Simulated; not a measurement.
## Run report: MgTe, single-point calculation

MgTe (4 atoms in the cell), computed with DFT r2SCAN, scalar-relativistic, plane waves, PAW, no spin polarisation.

Figures and captions count atoms from 1; the log counts them from 0 in places.

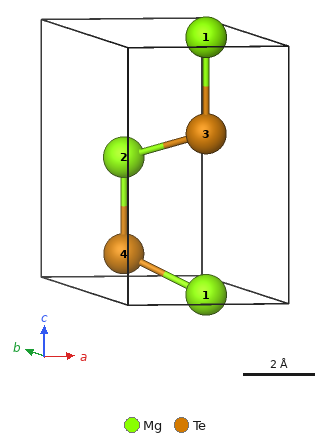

*The structure as given in the input (ball-and-stick view of the cell of the calculation, seen at an oblique angle; atoms are numbered from 1 in the order of the input).*

**The input**
```yaml
crystal:
  lattice:
    - [4.5317478163, 0.0, 0.0]
    - [-2.2658739082, 3.9246087325, 0.0]
    - [0.0, 0.0, 7.4219566154]
  atoms:
    - { symbol: Mg, position: [0.6666666667, 0.3333333333, 0.0] }
    - { symbol: Mg, position: [0.3333333333, 0.6666666667, 0.5] }
    - { symbol: Te, position: [0.6666666667, 0.3333333333, 0.6252] }
    - { symbol: Te, position: [0.3333333333, 0.6666666667, 0.1252] }
basis:
  ecutwfc: 500
  ecutrho_ratio: 4
kpoints:
  mp_grid: { grid: [10, 10, 6] }
hamiltonian:
  xc: r2scan
scf:
  occupations: { method: gaussian, width: 0.05 }
output:
  forces: true
  stress: true
  eigenvalues: true
  eigenstates:
    kpoints:
      - [0.0, 0.0, 0.0]
      - [0.008655001, -0.0043275, 0.0]
      - [-0.008655001, 0.0043275, 0.0]
      - [0.0, 0.007495451, 0.0]
      - [0.0, -0.007495451, 0.0]
      - [0.0, 0.0, 0.014174893]
      - [0.0, 0.0, -0.014174893]
      - [0.00612001, 0.002240079, 0.0]
      - [-0.00612001, -0.002240079, 0.0]
      - [0.00612001, -0.003060005, 0.010023163]
      - [-0.00612001, 0.003060005, -0.010023163]
      - [0.0, 0.005300084, 0.010023163]
      - [0.0, -0.005300084, -0.010023163]
      - [0.004996967, 0.001829017, 0.008183878]
      - [-0.004996967, -0.001829017, -0.008183878]
      - [0.0, 0.0, 0.0]
      - [0.008655001, -0.0043275, 0.0]
      - [-0.008655001, 0.0043275, 0.0]
      - [0.0, 0.007495451, 0.0]
      - [0.0, -0.007495451, 0.0]
      - [0.0, 0.0, 0.014174893]
      - [0.0, 0.0, -0.014174893]
      - [0.00612001, 0.002240079, 0.0]
      - [-0.00612001, -0.002240079, 0.0]
      - [0.00612001, -0.003060005, 0.010023163]
      - [-0.00612001, 0.003060005, -0.010023163]
      - [0.0, 0.005300084, 0.010023163]
      - [0.0, -0.005300084, -0.010023163]
      - [0.004996967, 0.001829017, 0.008183878]
      - [-0.004996967, -0.001829017, -0.008183878]
    de_dk: true
    e_range: [-2.233610211612, 2.233079993852]
```

Machine: 4 threads of Intel Xeon @ 2.50GHz (Skylake/Cascade Lake), 32 GiB of memory available, shared host.

Run as:
```bash
dft run input.yaml --threads 4 --pin off --max-ram 9216MiB --backend cpu --events-out ev --progress --plain --runs-dir out
```

**The program's output**
```
Engine: dft, x86_64-unknown-linux-gnu
Pseudopotentials: kind: paw
Pseudopotential: Mg, paw, valence charge 10, recommended cutoff 500 eV (meta_gga), Mg.paw
Pseudopotential: Te, paw, valence charge 16, recommended cutoff 500 eV (meta_gga), Te.paw
Functional definition: r2SCAN
  parameter k0 = 0.174
  parameter k1 = 0.065
  parameter a1 = 4.9479
  exchange = r2scan_x(k0 = k0, k1 = k1, a1 = a1)
  correlation = r2scan_c
Crystal: 4 atoms, lattice volume = 132.002 Å³
Basis set: ecut = 500 eV, 3357 PW (Γ), exchange–correlation on 144×144×240 points (64 copies of the dense FFT grid, shifted against one another)
Bands: 32, of which v1, the nominal top of the filled ones, is band 26 counted from 1 (25 counted from 0)
Symmetry: 12 space group operations
Space group: P63mc (ITA 186), of the structure as read, at distance tolerance 5.1e-5 Å
k-points: 56 of 600 (time reversal used)
Non-local potential: Mg, projectors of the file, l = 0: 3, l = 1: 2, l = 2: 1
Non-local potential: Te, projectors of the file, l = 0: 2, l = 1: 2, l = 2: 2, l = 3: 2
PAW form: soft (Blöchl's): semilocal exchange-correlation on the pseudo side does not see the compensation charge
PAW frozen core: Mg, regenerated for the run's functional (the file was generated under x = pbe(κ = 0.804, μ = 0.2195149727645171), c = pbe(β = 0.06672455060314922))
PAW frozen core: Te, regenerated for the run's functional (the file was generated under x = pbe(κ = 0.804, μ = 0.2195149727645171), c = pbe(β = 0.06672455060314922))
PAW one-centre angular grid: Mg, 302 points (default); XC on 224 Gauss nodes
PAW one-centre angular grid: Te, 590 points (default); XC on 160 Gauss nodes
Initial density: superposition of atomic densities (neutral atoms: chi_scale 0, normalization atom), corrected by the library's trained network
Initial wavefunctions: pseudopotential atomic-orbital guess
Functional: x = r2scan, c = r2scan; τ floored in thin density (d = 2e-4 eV/Å³)
SCF iter   1: F=—  HF=-17846.649705 eV  |F-HF|=—  |Δ(HF+E_count)|=         —  Δρ=4.60e-3  dr2=1.27e-2  dr2_τ=3.59e-3  ethr=1.77e-3  ⟨swp⟩=7.5  Hψ=8208  notcnv=0
preconditioner: auto → Resta (q_TF=auto, 2.336 Å⁻¹)  ε∞=2.9  [insulator: Δε(μ)=3.206 eV  Ē_g=9.273 eV  σ=0.050 eV  W_gap=1.00  n_scr=34 (ndim 8)  ℏωp=12.9 eV  f_vac=0.103  D(μ)=0.00/eV (n_scr^D=0)  ε∞_Penn≈2.9]
SCF iter   2: F=—  HF=-17846.693654 eV  |F-HF|=—  |Δ(HF+E_count)|=   4.39e-2  Δρ=2.08e-3  dr2=5.33e-3  dr2_τ=8.81e-5  ethr=2.44e-5  ⟨swp⟩=2.0  Hψ=3944  notcnv=0  defer=88
SCF iter   3: F=—  HF=-17846.694430 eV  |F-HF|=—  |Δ(HF+E_count)|=   7.76e-4  Δρ=5.86e-4  dr2=6.67e-4  dr2_τ=1.35e-5  ethr=1.03e-5  ⟨swp⟩=2.9  Hψ=3161  notcnv=0  defer=88
SCF iter   4: F=—  HF=-17846.694493 eV  |F-HF|=—  |Δ(HF+E_count)|=   6.35e-5  Δρ=9.65e-5  dr2=1.79e-5  dr2_τ=1.60e-7  ethr=1.28e-6  ⟨swp⟩=2.0  Hψ=2088  notcnv=0  defer=88
SCF iter   5: F=—  HF=-17846.694500 eV  |F-HF|=—  |Δ(HF+E_count)|=   6.95e-6  Δρ=1.56e-5  dr2=3.13e-7  dr2_τ=1.28e-8  ethr=3.45e-8  ⟨swp⟩=2.0  Hψ=2152  notcnv=0  defer=88
SCF iter   6: F=—  HF=-17846.694487 eV  |F-HF|=—  |Δ(HF+E_count)|=   1.31e-5  Δρ=3.31e-6  dr2=2.10e-8  dr2_τ=3.79e-10  ethr=6.03e-10  ⟨swp⟩=2.0  Hψ=2674  notcnv=0  defer=88
SCF iter   7: F=—  HF=-17846.694487 eV  |F-HF|=—  |Δ(HF+E_count)|=   1.82e-8  Δρ=8.46e-7  dr2=1.16e-9  dr2_τ=4.40e-11  ethr=4.05e-11  ⟨swp⟩=2.0  Hψ=2711  notcnv=0  defer=88
SCF iter   8: F=—  HF=-17846.694487 eV  |F-HF|=—  |Δ(HF+E_count)|=  1.75e-10  Δρ=2.57e-7  dr2=9.06e-11  dr2_τ=3.64e-12  ethr=2.24e-12  ⟨swp⟩=2.0  Hψ=2712  notcnv=0  defer=88
SCF iter   9: F=-17846.694487 eV  HF=-17846.694487 eV  |F-HF|=7.28e-12  |Δ(HF+E_count)|=  5.09e-11  Δρ=5.12e-8  dr2=4.49e-12  dr2_τ=1.13e-13  ethr=1.00e-12  ⟨swp⟩=12.2  Hψ=10221  notcnv=0
SCF 1 converged in 9 iterations: F = -17846.694487 eV  dr2 = 4.49e-12
  greatest PAW one-centre occupation: 1.000 electrons in one spin orbital (limit 2), on the Mg atom at site 1 (counted from 0), in its partial waves of l = 0
```

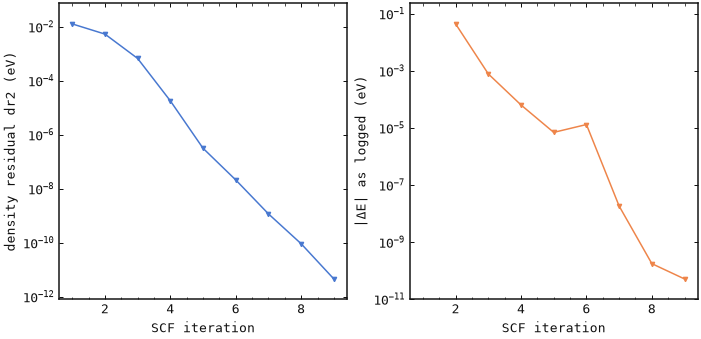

*Convergence of the self-consistent field: density residual dr2 and size of the energy change against the SCF iteration.*

The residual falls at every step.

```
NSCF: frozen V_eff on 30 k-points
SCF converged after 9 iterations
Free energy (F): -17846.694487 eV
Harris-Foulkes:  -17846.694487 eV  (|F-HF|=7.28e-12)
Internal energy: -17846.694487 eV  (E = F + TS)
E sigma→0 (E₀):  -17846.694487 eV
Fermi energy:    5.931584 eV
--- Per-component energies (eV) ---
  E_band       = -1379.676144
  E_kinetic    = 512.352085
  E_local      = -6582.718518  (includes V_loc(G=0)·N_el)
  E_nonlocal   = -427.775636
  E_hartree    = 3137.971090
  E_xc         = -285.311786
  E_vxc        = -302.580696  (∫ρ·V_xc dr)
  E_paw        = -9967.535582  (= ΣΔE_a)
  E_vpaw       = -873.527583  (= ΣTr[D̂ρ^β])
  E_aug_tail   = -0.000079  (compensation charges beyond the density's cutoff)
  E_vtau       = 18.632114  (kinetic-family band-sum trace: ∫τ·v_τ [+ j·A + Jᵃ·Aᵃ] dr)
  E_ewald      = -4234.193356
  E_core_change = 0.517295  (= ΣΔE_core)
  E_smearing   = -0.000000  (= −TS)
  E_closure    = 0.000000  (closes the sum)
  Σ components = -17846.694487   (vs F -17846.694487, Δ=0.00e0)
--- Forces (eV/Å), atoms counted from 1 ---
  atom   1  Mg    -0.00000000    -0.00000000     0.00853582
  atom   2  Mg     0.00000000     0.00000000     0.00853582
  atom   3  Te    -0.00000000     0.00000000    -0.00854116
  atom   4  Te     0.00000000    -0.00000000    -0.00854116
  max |Σ_I F_I| component: 1.07e-5 eV/Å
--- Stress (GPa, compression-positive) ---
        0.998549       0.000000       0.000000
       -0.000000       0.998549       0.000000
        0.000000       0.000000       0.859380
  P = ⅓ Tr σ = 0.9522 GPa (9.522 kbar)
--- Band table (eV; the first three rows and the last of 56) ---
  k-point 0: bands = ["-73.6395", "-73.6395", "-38.7392", "-38.7390", "-38.7386", "-38.7386", "-38.7386", "-38.7386", "-31.5236", "-31.5233", "-31.5217", "-31.5217", "-31.5216", "-31.5216", "-31.5104", "-31.5104", "-31.5099", "-31.5099", "-6.3223", "-5.6631", "0.9374", "3.8086", "3.8086", "4.2607", "4.2980", "4.2980", "7.5647", "7.9829", "10.1619", "10.1619", "10.4844", "11.1721"]
  k-point 1: bands = ["-73.6395", "-73.6395", "-38.7392", "-38.7390", "-38.7386", "-38.7386", "-38.7386", "-38.7386", "-31.5235", "-31.5233", "-31.5217", "-31.5217", "-31.5216", "-31.5216", "-31.5104", "-31.5104", "-31.5100", "-31.5100", "-6.2847", "-5.7157", "1.1012", "3.8384", "3.8384", "3.8790", "4.2618", "4.2618", "7.9253", "8.0549", "10.1675", "10.1675", "10.3508", "11.0156"]
  k-point 2: bands = ["-73.6395", "-73.6395", "-38.7391", "-38.7390", "-38.7386", "-38.7386", "-38.7386", "-38.7386", "-31.5235", "-31.5234", "-31.5217", "-31.5217", "-31.5217", "-31.5217", "-31.5103", "-31.5103", "-31.5101", "-31.5101", "-6.1782", "-5.8518", "1.5650", "3.0864", "3.9217", "3.9217", "4.1657", "4.1657", "8.2540", "8.4711", "10.2318", "10.2318", "10.3079", "10.6984"]
  k-point 55: bands = ["-73.6395", "-73.6395", "-38.7391", "-38.7391", "-38.7387", "-38.7387", "-38.7386", "-38.7386", "-31.5231", "-31.5231", "-31.5218", "-31.5218", "-31.5215", "-31.5215", "-31.5101", "-31.5101", "-31.5100", "-31.5100", "-5.4995", "-5.4995", "1.2931", "1.2931", "2.3526", "2.3526", "3.6127", "3.6127", "8.7343", "8.7343", "9.8939", "9.8939", "11.4165", "11.4165"]
```

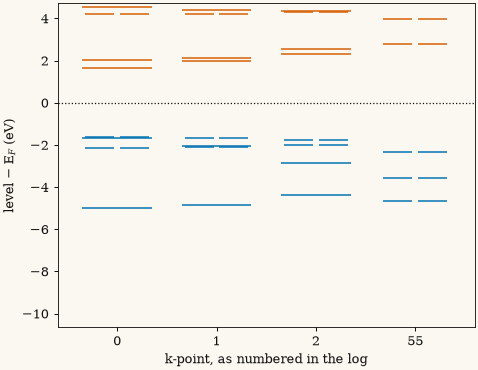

*Kohn–Sham levels near the Fermi level (dotted) at the few k-points that the log prints; levels within 0.02 eV of each other stand side by side.*

Among these points the highest filled and lowest empty levels are 3.27 eV apart, which is the gap on the mesh.

**Key numbers**

| quantity | value |
| --- | --- |
| outcome | converged |
| space group (tolerance 0.01 Å) | P6₃mc (186) |
| electrons treated | 52 |
| free energy | −17846.6945 eV |
| Fermi energy | 5.932 eV |
| gap on the k-point mesh | 3.27 eV |
| pressure | 0.95 GPa |
| largest force (length of the vector) | 0.009 eV/Å |
| wall time | 16 s (CPU time 60 s) |
| peak memory | 0.85 GiB |
